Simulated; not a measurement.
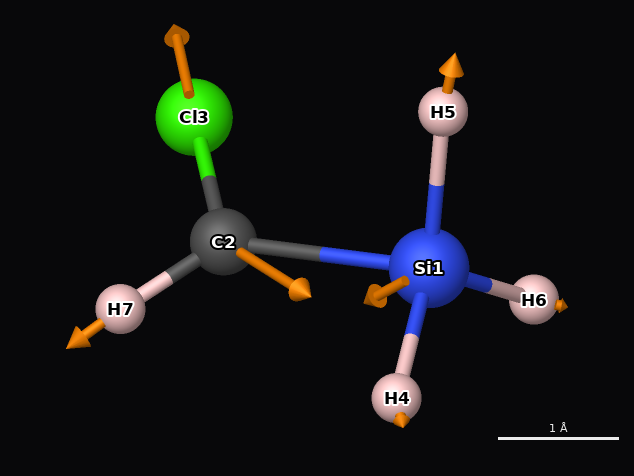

Arrows show the forces on the atoms, 0.4 Å of arrow for 1 eV/Å; forces under a tenth of the largest aren't drawn. The species has charge +1 and is a spin singlet. Level of theory: HSE06 (plane-wave form)-D4/def2-TZVPP.

Question: On which atom is the force largest, and how large is it?

Answer: On C2: 2.63 eV/Å.

Question: Which bond do the forces act along most?

Answer: C2–Cl3, now 1.555 Å: the forces push its atoms apart, so a first step downhill lengthens it.

List the force components in the frame of the picture (x right, y up, z towards the viewer), in eV/Å.

```
atom     Fx     Fy     Fz
 Si1  −0.88  −0.48  −0.91
  C2   1.49  −0.94   1.96
 Cl3  −0.32   1.49  −1.73
  H4   0.06  −0.27   0.21
  H5   0.17   0.82   0.38
  H6   0.26  −0.06  −0.04
  H7  −0.77  −0.56   0.14
```

Cost: the run behind this (7 atoms in its input) took 1.4 s of wall time on 4 threads (processor not recorded). The program was a development build.
